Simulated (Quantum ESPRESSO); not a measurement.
# Al K-edge XANES of ScAl (Pm-3m)

Aim: the near-edge shape at the Al K edge of ScAl (Pm-3m), and what the core hole does to it.

Calculated with Quantum ESPRESSO 7.5; X-ray absorption near-edge structure, plane-wave PAW LDA, one-electron final states by a Lanczos continued fraction.

## Step 1: Set-up

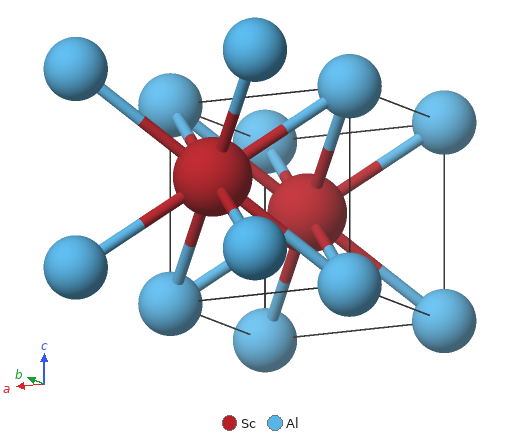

Start, viewed from a free direction; scandium red, aluminium blue. 1×2×1 cells are drawn. Some periodic images of atoms are drawn too.

## Step 2: Ground state of the crystal

The ground state comes first: it tells whether the system has a gap, which decides how the excited electron is treated.

The PAW data sets are made with ld1.x, with reconstruction data.

scf.in

```
&control
   calculation='scf', prefix='x', pseudo_dir='../pp', outdir='tmp', tprnfor=.true.
/
&system
   ibrav=0, nat=2, ntyp=2, nbnd=11
   ecutwfc=50, ecutrho=450
   occupations='smearing', smearing='mv', degauss=0.015
/
&electrons
   conv_thr=2.0e-08, electron_maxstep=120
   mixing_beta=0.5
/
ATOMIC_SPECIES
Sc 1.0 Sc.lda-spn-kjpaw.UPF
Al3 1.0 Al.lda-nl-kjpaw.UPF
CELL_PARAMETERS angstrom
  3.37034897 0.00000000 0.00000000
  0.00000000 3.37034897 0.00000000
  0.00000000 0.00000000 3.37034897
ATOMIC_POSITIONS crystal
Sc   0.50000000 0.50000000 0.50000000
Al3  0.00000000 0.00000000 0.00000000
K_POINTS automatic
8 8 8 0 0 0
```

Launch:

```console
> OMP_NUM_THREADS=1 mpirun --oversubscribe --bind-to none -np 4 pw.x -nk 4 -in scf.in > scf.out
```

What it wrote:

```text
     [... banner and references ...]
using ibrav=0 with symmetry is DISCOURAGED, use correct ibrav instead

     G-vector sticks info
     --------------------

     Using Slab Decomposition

     bravais-lattice index     =            0
     lattice parameter (alat)  =       6.3690  a.u.
     unit-cell volume          =     258.3576 (a.u.)^3
     number of atoms/cell      =            2
     number of atomic types    =            2
     number of electrons       =        14.00
     number of Kohn-Sham states=           11
     kinetic-energy cutoff     =      50.0000  Ry
     charge density cutoff     =     450.0000  Ry
     scf convergence threshold =      2.0E-08
     mixing beta               =       0.5000
     number of iterations used =            8  plain     mixing
     Exchange-correlation= SLA  PZ   NOGX NOGC
                           (   1   1   0   0   0   0   0)

     celldm(1)=   6.369036  celldm(2)=   0.000000  celldm(3)=   0.000000
     celldm(4)=   0.000000  celldm(5)=   0.000000  celldm(6)=   0.000000

     crystal axes: (cart. coord. in units of alat)
               a(1) = (   1.000000   0.000000   0.000000 )
               a(2) = (   0.000000   1.000000   0.000000 )
               a(3) = (   0.000000   0.000000   1.000000 )

     reciprocal axes: (cart. coord. in units 2 pi/alat)
               b(1) = (  1.000000  0.000000  0.000000 )
               b(2) = (  0.000000  1.000000  0.000000 )
               b(3) = (  0.000000  0.000000  1.000000 )

     PseudoPot. #1 for Sc:     Pseudo is Projector augmented-wave + core cor, Zval = 11.0

     PseudoPot. #2 for Al:     Pseudo is Projector augmented-wave + core cor, Zval =  3.0

     atomic species   valence    mass     pseudopotential
     Sc               11.00     1.00000     Sc( 1.00)
     Al3               3.00     1.00000     Al( 1.00)

     48 Sym. Ops., with inversion, found

   Cartesian axes

     site n.     atom                  positions (alat units)
         1        Sc     tau(   1) = (   0.5000000   0.5000000   0.5000000  )
         2        Al3    tau(   2) = (   0.0000000   0.0000000   0.0000000  )

     number of k points=    35  Marzari-Vanderbilt smearing, width (Ry)=  0.0150
                       cart. coord. in units 2pi/alat
        k(    1) = (   0.0000000   0.0000000   0.0000000), wk =   0.0039062
        k(    2) = (   0.0000000   0.0000000   0.1250000), wk =   0.0234375
        k(    3) = (   0.0000000   0.0000000   0.2500000), wk =   0.0234375
        k(    4) = (   0.0000000   0.0000000   0.3750000), wk =   0.0234375
        k(    5) = (   0.0000000   0.0000000  -0.5000000), wk =   0.0117188
[...]
k(   33) = (   0.3750000   0.3750000  -0.5000000), wk =   0.0468750
        k(   34) = (   0.3750000  -0.5000000  -0.5000000), wk =   0.0234375
        k(   35) = (  -0.5000000  -0.5000000  -0.5000000), wk =   0.0039062

     Dense  grid:    41851 G-vectors     FFT dimensions: (  45,  45,  45)

     Smooth grid:    12293 G-vectors     FFT dimensions: (  30,  30,  30)

     Initial potential from superposition of free atoms

     starting charge      13.9958, renormalised to      14.0000
     Starting wfcs are   14 randomized atomic wfcs
     Checking if some PAW data can be deallocated...

     per-process dynamical memory:    36.2 Mb

     Self-consistent Calculation

     iteration #  1     ecut=    50.00 Ry     beta= 0.50
     Davidson diagonalization with overlap
     ethr =  1.00E-02,  avg # of iterations =  2.5

     Threshold (ethr) on eigenvalues was too large:
     Diagonalizing with lowered threshold

     Davidson diagonalization with overlap
     ethr =  3.20E-05,  avg # of iterations =  9.9

     total energy              =    -191.11248017 Ry
     estimated scf accuracy    <       0.01463659 Ry

     iteration #  2     ecut=    50.00 Ry     beta= 0.50
     Davidson diagonalization with overlap
[...]
total energy              =    -191.11383920 Ry
[...]
iteration # 10     ecut=    50.00 Ry     beta= 0.50
     Davidson diagonalization with overlap
     ethr =  2.39E-09,  avg # of iterations =  2.3

     total energy              =    -191.11383921 Ry
     estimated scf accuracy    <       0.00000004 Ry

     iteration # 11     ecut=    50.00 Ry     beta= 0.50
     Davidson diagonalization with overlap
     ethr =  3.18E-10,  avg # of iterations =  6.0

     total energy              =    -191.11383924 Ry
     estimated scf accuracy    <       0.00000004 Ry

     iteration # 12     ecut=    50.00 Ry     beta= 0.50
     Davidson diagonalization with overlap
     ethr =  2.59E-10,  avg # of iterations =  4.0

     End of self-consistent calculation

          k = 0.0000 0.0000 0.0000 (  1551 PWs)   bands (ev):

   -39.6048 -18.4595 -18.4595 -18.4595   0.9219   8.6810   8.6810  12.0005
    12.0005  12.0005  13.0523

          k = 0.0000 0.0000 0.1250 (  1547 PWs)   bands (ev):

   -39.6025 -18.4870 -18.4571 -18.4571   1.1438   8.4413   8.7906  11.4287
    11.4287  12.0326  12.5265

          k = 0.0000 0.0000 0.2500 (  1526 PWs)   bands (ev):

   -39.5971 -18.5528 -18.4510 -18.4510   1.7883   7.4569   9.0827  10.7239
    10.7239  12.1118  12.2894

          k = 0.0000 0.0000 0.3750 (  1526 PWs)   bands (ev):

   -39.5916 -18.6178 -18.4451 -18.4451   2.7861   5.9510   9.4281  10.2538
    10.2538  12.1935  12.7638

          k = 0.0000 0.0000-0.5000 (  1542 PWs)   bands (ev):

   -39.5893 -18.6445 -18.4427 -18.4427   3.6890   4.8331   9.5933  10.0902
    10.0902  12.2282  13.1030

          k = 0.0000 0.1250 0.1250 (  1534 PWs)   bands (ev):

[...]
k = 0.0000 0.1250-0.5000 (  1546 PWs)   bands (ev):

[...]
k = 0.0000 0.2500-0.5000 (  1556 PWs)   bands (ev):

[...]
k = 0.0000 0.3750-0.5000 (  1548 PWs)   bands (ev):

[...]
k = 0.0000-0.5000-0.5000 (  1516 PWs)   bands (ev):

[...]
k = 0.1250 0.1250-0.5000 (  1548 PWs)   bands (ev):

[...]
k = 0.1250 0.2500-0.5000 (  1550 PWs)   bands (ev):

[...]
k = 0.1250 0.3750-0.5000 (  1542 PWs)   bands (ev):

[...]
k = 0.1250-0.5000-0.5000 (  1548 PWs)   bands (ev):

[...]
k = 0.2500 0.2500 0.3750 (  1543 PWs)   bands (ev):

[...]
k = 0.2500 0.2500-0.5000 (  1548 PWs)   bands (ev):

[...]
k = 0.2500 0.3750 0.3750 (  1545 PWs)   bands (ev):

[...]
k = 0.2500 0.3750-0.5000 (  1536 PWs)   bands (ev):

[...]
k = 0.2500-0.5000-0.5000 (  1540 PWs)   bands (ev):

[...]
k = 0.3750 0.3750 0.3750 (  1541 PWs)   bands (ev):

[...]
k = 0.3750 0.3750-0.5000 (  1546 PWs)   bands (ev):

   -39.5641 -18.6000 -18.5733 -18.5711   5.7280   6.9229   7.1376  10.3378
    10.9185  11.2312  11.8400

          k = 0.3750-0.5000-0.5000 (  1536 PWs)   bands (ev):

   -39.5619 -18.5964 -18.5964 -18.5687   6.1845   6.9098   6.9098   9.7340
    11.1200  12.0224  12.0231

          k =-0.5000-0.5000-0.5000 (  1568 PWs)   bands (ev):

   -39.5598 -18.5930 -18.5930 -18.5930   6.8170   6.8170   6.8170   8.7859
    12.2947  12.2947  13.0529

     the Fermi energy is     9.3555 ev

!    total energy              =    -191.11383925 Ry
     total all-electron energy =     -2008.911133 Ry
     estimated scf accuracy    <          1.9E-09 Ry
     smearing contrib. (-TS)   =      -0.00029984 Ry
     internal energy E=F+TS    =    -191.11353941 Ry

     The total energy is F=E-TS. E is the sum of the following terms:
     one-electron contribution =     -39.58027980 Ry
     hartree contribution      =      24.31801682 Ry
     xc contribution           =     -19.97491114 Ry
     ewald contribution        =     -66.22295955 Ry
     one-center paw contrib.   =     -89.65340575 Ry

     convergence has been achieved in  12 iterations

     Forces acting on atoms (cartesian axes, Ry/au):

     atom    1 type  1   force =     0.00000000    0.00000000    0.00000000
     atom    2 type  2   force =     0.00000000    0.00000000    0.00000000

     Total force =     0.000000     Total SCF correction =     0.000000

     XML data file, charge density, pseudopotentials, collected wavefunctions

=------------------------------------------------------------------------------=
   JOB DONE.
=------------------------------------------------------------------------------=
```

Wall time 4 s (4 MPI ranks of Intel Xeon 6975P-C (Granite Rapids), shared host); peak memory 0.1 GiB.

Absorbing atoms carry a label of their own (element plus a letter or digit), as the spectrum program needs them as separate species.

The mesh shows no gap, so the system is treated as a metal and the core electron is put at the Fermi level (neutral cell).

## Step 3: Spectrum without a core hole, Al atom 2

Without a hole the spectrum is the empty density of states of the right symmetry on the absorber, weighted by matrix elements. It needs only the small cell and serves as the baseline.

The absorber has 8 Sc at 2.92 Å and 6 Al at 3.37 Å (cube and octahedron, as in bcc, site symmetry m-3m).

xspectra.in

```
&input_xspectra
   calculation='xanes_dipole', edge='K'
   prefix='x', outdir='tmp', xiabs=2, xe0=9.3555
   xonly_plot=.false., x_save_file='xanes.sav'
   xniter=3000, xcheck_conv=20, xerror=0.005
   xcoordcrys=.false., xepsilon(1)=1, xepsilon(2)=0, xepsilon(3)=0
/
&plot
   xnepoint=413, xemin=-10, xemax=45, terminator=.true., cut_occ_states=.true.
   xgamma=0.4
/
&pseudos
   filecore='../Al.wfc'
/
&cut_occ
   cut_desmooth=0.1, cut_stepl=0.05, cut_stepu=0.05, cut_ierror=1e-5
/
9 9 9 0 0 0
```

Launch:

```console
> OMP_NUM_THREADS=1 mpirun --oversubscribe --bind-to none -np 4 xspectra.x -nk 4 -in xspectra.in > xspectra.out
```

What it wrote:

```text
     [... banner and references ...]
Reading input_file

     calculation: xanes_dipole

     xepsilon  [cartesian coordinates]:   1.000000   0.000000   0.000000

     xonly_plot: FALSE
        => complete calculation: Lanczos + spectrum plot

     filecore (core-wavefunction file): ../Al.wfc

     main plot parameters:
        cut_occ_states: TRUE
        gamma_mode:  constant
        -> using xgamma [eV]:  0.40
        xemin [eV]: -10.00
        xemax [eV]:  45.00
        xnepoint:  413
        xe0 [eV]:   9.355500 (energy zero read in input file)

[...]
Results of STEP 1 successfully written in x_save_file
     x_save_file name:
     ->  xanes.sav
     x_save_file version:  2

     ... End STEP 1 ...

     ... Begin STEP 2 ...

     The spectrum is calculated using the following parameters:
        xe0 [eV]:    9.3555
        the occupied states are elimintate from the spectrum
        xemin [eV]: -10.00
        xemax [eV]:  45.00
        xnepoint:  413
        constant broadening parameter [eV]:    0.400
        Core level energy [eV]:  -1559.
         (from electron binding energy of neutral atoms in X-ray data booklet)

     Cross-section successfully written in xanes.dat

     ... End STEP 2 ...

                                END JOB XSpectra
```

Run time: 18 s. Hardware: 4 MPI ranks; peak memory 0.11 GiB.

The Al K spectrum, Al atom 2, no core hole (energy from the energy zero of the input (xe0, at the border of filled and empty states); intensity scaled to a mean of 1 over the first 20 eV; the points at xe0, where the cut of filled states can leave a spike, are interpolated):

```csv
E (eV),intensity
-2.0,0.05
-0.5,0.15
1.0,0.92
2.5,0.38
4.0,0.86
5.5,1.16
7.0,1.90
8.5,0.92
10.0,1.42
11.5,1.07
13.0,1.21
14.5,1.10
16.0,0.82
17.5,0.70
19.0,0.71
20.5,1.23
22.0,1.19
23.5,1.39
25.0,1.12
26.5,1.71
28.0,1.27
29.5,1.24
31.0,1.06
```

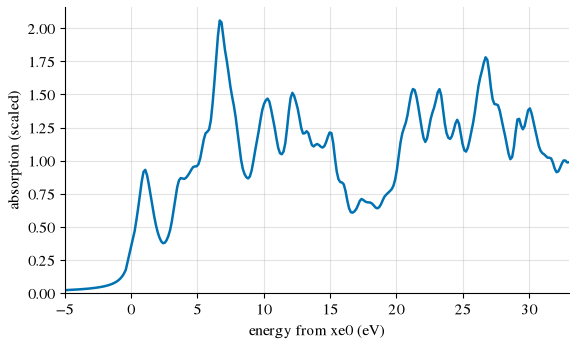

The Al K edge, Al atom 2, no core hole: main maxima at 6.7, 21.2 and 23.2 eV.

Main maxima below 24 eV (height): 1.1 eV (0.93), 6.7 eV (2.06), 10.3 eV (1.47), 12.2 eV (1.51), 15.0 eV (1.21), 21.2 eV (1.54) and 23.2 eV (1.54). A K edge sees empty p states on the absorber.

## Step 4: Another broadening

The final state's lifetime shortens with energy, so measured features broaden above the edge; the saved Lanczos coefficients are redrawn with a width that grows.

xspectra_plot.in

```
&input_xspectra
   calculation='xanes_dipole', edge='K'
   prefix='x', outdir='tmp', xiabs=2, xe0=9.3555
   xonly_plot=.true., x_save_file='xanes.sav'
   xniter=3000, xcheck_conv=20, xerror=0.005
   xcoordcrys=.false., xepsilon(1)=1, xepsilon(2)=0, xepsilon(3)=0
/
&plot
   xnepoint=413, xemin=-10, xemax=45, terminator=.true., cut_occ_states=.true.
   gamma_mode='variable', gamma_energy(1)=4, gamma_energy(2)=25, gamma_value(1)=0.3, gamma_value(2)=2.5
/
&pseudos
   filecore='../Al.wfc'
/
&cut_occ
   cut_desmooth=0.1, cut_stepl=0.05, cut_stepu=0.05, cut_ierror=1e-5
/
9 9 9 0 0 0
```

Launch:

```console
> OMP_NUM_THREADS=1 xspectra.x -in xspectra_plot.in > xspectra_plot.out
```

What it wrote:

```text
     [... banner and references ...]
Reading input_file
     -------------------------------------------------------------------------

     calculation: xanes_dipole

     xonly_plot: TRUE
        => only the spectrum plot

     main plot parameters:
        cut_occ_states: TRUE
        gamma_mode:  variable
        -> first, constant up to point ( 4.00, 0.30) [eV]
        -> then, linear up to point (25.00, 2.50) [eV]
        -> finally, constant up to xemax
        xemin [eV]: -10.00
        xemax [eV]:  45.00
        xnepoint:  413
[...]
xemin [eV]: -10.00
        xemax [eV]:  45.00
        xnepoint:  413
        energy-dependent broadening parameter:
         -> first, constant up to point ( 4.00, 0.30) [eV]
         -> then, linear up to point (25.00, 2.50) [eV]
         -> finally, constant up to xemax
        Core level energy [eV]:  -1559.
         (from electron binding energy of neutral atoms in X-ray data booklet)

     Cross-section successfully written in xanes.dat

     -------------------------------------------------------------------------
                                END JOB XSpectra
     -------------------------------------------------------------------------
[key lines of the parts left out:]
Fermi level [eV]:   9.6825
```

Elapsed: 5.6 s, on 1 MPI rank; peak memory 0.08 GiB.

With a Lorentzian half width 0.3 eV up to 4 eV, rising linearly to 2.5 eV at 25 eV, the maxima are 1.1 eV (1.04), 3.8 eV (0.90), 6.7 eV (1.77), 10.3 eV (1.24) and 12.2 eV (1.21).

## Step 5: Supercell without a hole, the energy reference

The photon energy needs a difference of total energies, so the cell and mesh of the coming hole run are first run without a hole.

scf.in

```
&control
   calculation='scf', prefix='x', pseudo_dir='../pp', outdir='tmp', tprnfor=.true.
/
&system
   ibrav=0, nat=8, ntyp=2, nbnd=34
   ecutwfc=50, ecutrho=450
   occupations='smearing', smearing='mv', degauss=0.015
/
&electrons
   conv_thr=8.0e-08, electron_maxstep=120
   mixing_beta=0.5
/
ATOMIC_SPECIES
Sc 1.0 Sc.lda-spn-kjpaw.UPF
Al 1.0 Al.lda-nl-kjpaw.UPF
CELL_PARAMETERS angstrom
  3.37034897 3.37034897 3.37034897
  -3.37034897 3.37034897 -3.37034897
  -3.37034897 -3.37034897 3.37034897
ATOMIC_POSITIONS crystal
Sc   0.50000000 0.00000000 0.00000000
Sc   0.50000000 0.50000000 0.50000000
Sc   0.00000000 0.00000000 0.50000000
Sc   0.00000000 0.50000000 0.00000000
Al   0.00000000 0.00000000 0.00000000
Al   0.00000000 0.50000000 0.50000000
Al   0.50000000 0.00000000 0.50000000
Al   0.50000000 0.50000000 0.00000000
K_POINTS automatic
5 5 5 0 0 0
```

Launch:

```console
> OMP_NUM_THREADS=1 mpirun --oversubscribe --bind-to none -np 4 pw.x -nk 4 -in scf.in > scf.out
```

What it wrote:

```text
     [... banner and references ...]
[banner, memory and clock lines left out]
Found identity + (  0.0000 -0.5000 -0.5000) symmetry
     This is a supercell, fractional translations are disabled
     using ibrav=0 with symmetry is DISCOURAGED, use correct ibrav instead

     G-vector sticks info

     bravais-lattice index     =            0
     lattice parameter (alat)  =      11.0315  a.u.
     unit-cell volume          =    1033.4303 (a.u.)^3
[...]
atom    1 type  1   force =    -0.00000000   -0.00000000   -0.00000000
     atom    2 type  1   force =    -0.00000000    0.00000000    0.00000000
     atom    3 type  1   force =    -0.00000000   -0.00000000   -0.00000000
[...]
atom    7 type  2   force =     0.00000000   -0.00000000   -0.00000000
     atom    8 type  2   force =     0.00000000    0.00000000   -0.00000000

     Total force =     0.000000     Total SCF correction =     0.000000

     XML data file, charge density, pseudopotentials, collected wavefunctions
[key lines of the parts left out:]
!    total energy              =    -764.45551714 Ry
the Fermi energy is     9.3087 ev
convergence has been achieved in  15 iterations
```

The job ended after 24 s (4 MPI ranks; peak memory 0.28 GiB).

Reference energy: -109330.516 eV with the cores included.

[end of part 1 of 3]

[Banner, clock and machine lines of the logs are left out without a mark of their own.]

[Logs are printed without paths, hosts, clocks, repeated set-up lines and the standing remarks that a program may print on its own settings, such as how far it seeks lower states.]

[Hosts, paths, dates, database ids (printed as entryN), source tags and the programs' standing remarks are cut or masked in the printed files.]

[Lists of maxima count a maximum above −3 eV only where it reaches 4 % of the highest in the window and stands out from its surroundings by 2 % of it (1.5 % where it reaches 55 %); shoulders and weaker maxima are passed over, and of the rest the first, up to two pre-edge ones and the few strongest are named.]
